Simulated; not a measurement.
# Tc(0001) + 1 layer Al(111) / 5.0 Å vacuum / Tc(0001) under bias, part 2 of 2

Aim: the current through Tc(0001) + 1 layer Al(111) / 5.0 Å vacuum / Tc(0001) against voltage, with the density solved under bias.

unnamed code; plane-wave DFT, PBE, PAW files; density and current solved under bias between two reservoirs (Landauer), atoms on ideal sites; PAW set dft+soft_1.

So far: Starting point; Under bias.

### 2. Under bias (continued)

Hartree potential energy less that at 0 V, planar mean against z:

| z (Å) | 0.5 V (eV) | -0.5 V (eV) | 1 V (eV) | -1 V (eV) |
| --- | --- | --- | --- | --- |
| 0 | -0.00755 | 0.0104 | -0.00977 | 0.0190 |
| 5 | 0.226 | -0.226 | 0.463 | -0.450 |
| 10 | 0.241 | -0.240 | 0.495 | -0.479 |
| 15 | 0.240 | -0.239 | 0.490 | -0.476 |
| 20 | 0.237 | -0.235 | 0.479 | -0.465 |
| 25 | 0.227 | -0.232 | 0.454 | -0.462 |
| 30 | 0.201 | -0.231 | 0.385 | -0.456 |
| 35 | 0.141 | -0.196 | 0.190 | -0.358 |
| 40 | -0.214 | 0.238 | -0.443 | 0.462 |
| 45 | -0.237 | 0.248 | -0.457 | 0.479 |
| 50 | -0.251 | 0.254 | -0.484 | 0.500 |
| 55 | -0.258 | 0.259 | -0.503 | 0.517 |
| 60 | -0.259 | 0.260 | -0.505 | 0.521 |
| 65 | -0.233 | 0.237 | -0.461 | 0.474 |

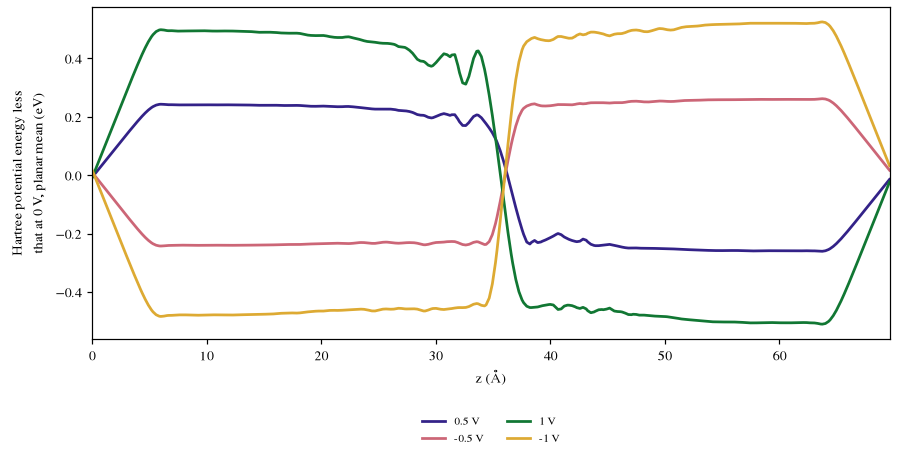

Hartree potential energy less that at 0 V, planar mean against z.

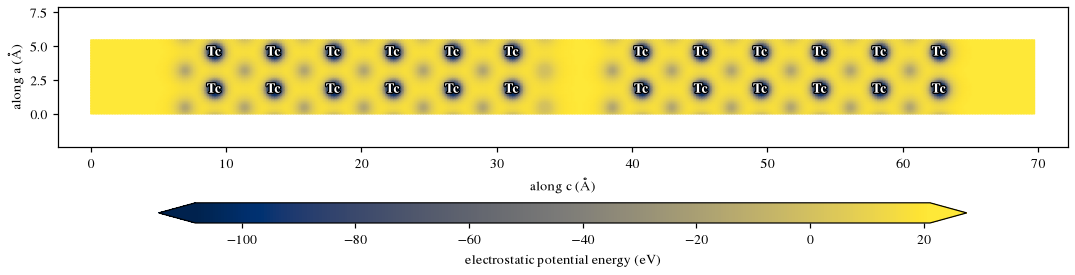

Electrostatic potential energy in the ca plane at fractional y = 0.333, with atoms of Tc within 0.2 Å of it. With pseudopotentials it is smooth inside the atoms' cores, unlike the true potential.

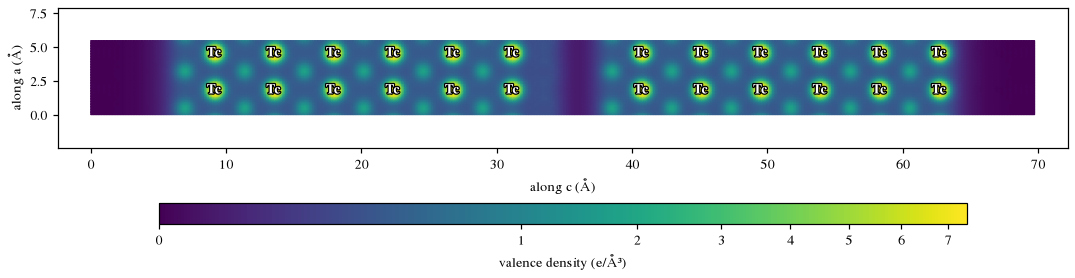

Valence density in the ca plane at fractional y = 0.333, with atoms of Tc within 0.2 Å of it. It is the smooth field of the valence electrons, not physical close to the nuclei. The colour scale is stretched toward low values.

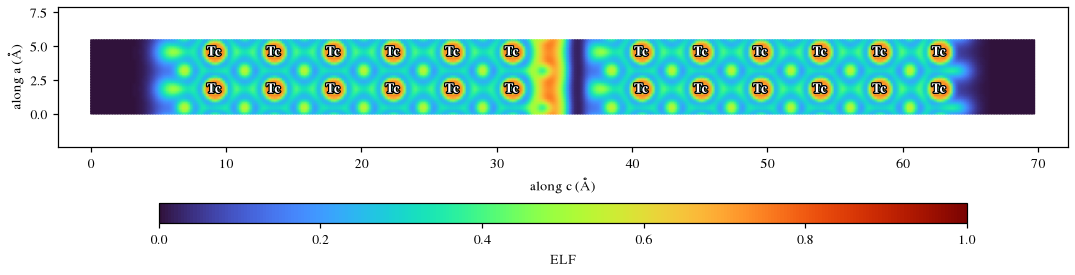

ELF in the ca plane at fractional y = 0.333, with atoms of Tc within 0.2 Å of it. It is the smooth field of the valence electrons, not physical close to the nuclei.

The biased cycles converged, and the potential of a lead differs from one period to the next by at most 80 meV, more than the few hundredths of an eV wanted.

By hand: at 1 V the transmission averages 0.0481 per spin between −V/2 and V/2, so I ≈ G0 T V = 7.748×10⁻⁵ S × 0.0481 × 1 V = 3.7e-6 A, against 3.7e-6 A from the program's sum.

### 3. Slope of the curve

This step: plane-wave DFT, PBE, PAW files; density and current solved under bias between two reservoirs (Landauer), differences of the sweep; PAW set dft+soft_1.

dI/dV by differences against bias:

```csv
bias (V),dI/dV by differences (G0 a cell)
-0.750,0.0649
-0.250,0.0357
0.250,0.0333
0.750,0.0611
```

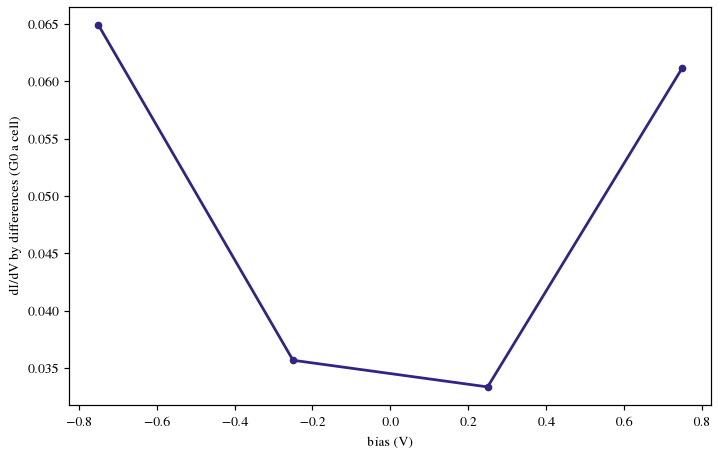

dI/dV by differences, plotted against bias.

Rectification, by row:

| \|V\| (V) | I(+V) / \|I(-V)\| |
| --- | --- |
| 0.5 | 0.9348 |
| 1 | 0.9396 |

### 4. Summary of results

| Quantity | Value |
| --- | --- |
| conductance at 0 V | 3.5e13 S/m² |
| current density at -1 V | -5.99e13 A/m² |
| current density at -0.5 V | -2.13e13 A/m² |
| current density at 0.5 V | 1.99e13 A/m² |
| current density at 1 V | 5.63e13 A/m² |
| voltage drop at 1 V | 0.939 V |

**Reading.** The junction passes 5.6e13 A/m² at 1 V and has a conductance of 3.5e13 S/m² at 0 V. With 0.029 G0 per surface cell the junction is in the tunnelling regime. 93.9 % of the bias falls between the cuts in the two leads at 1 V, the rest at the reservoirs. From 0.5 to 1 V in size, I/V changes by a factor of 1.4 on the positive branch (superlinear) and 1.4 on the negative one (superlinear). At ±1 V the two directions differ by 6.4 % (3.3 % on the half mesh), too little to show a rectification. The leads' potential fails to repeat by up to 80 meV, more than the few hundredths of an eV wanted. The program's estimate of what unresolved edges and levels may hide is 1.1 times the current at worst; it passes a fifth at 0.5 V, so those currents, and ratios taken from them, are uncertain by as much. On every other k-point the current differs by up to 21 % (at -0.5 V), so the mesh isn't converged. Al(111) is compressed by 4.3 % in plane to fit Tc(0001).

Measured cost of a run of the study that this comes from (SCF and current under bias, PBE, AlTc24, 25 atoms, k-mesh 8×8×1, cutoff 500 eV): 33 min on 4 threads of Arm Neoverse V1, shared host.

[Logs are printed without paths, hosts, clocks, repeated set-up lines and the standing remarks that a program may print on its own settings, such as how far it seeks lower states.]

[Hosts, paths, dates, database ids (printed as entryN), source tags and the programs' standing remarks are cut or masked in the printed files.]
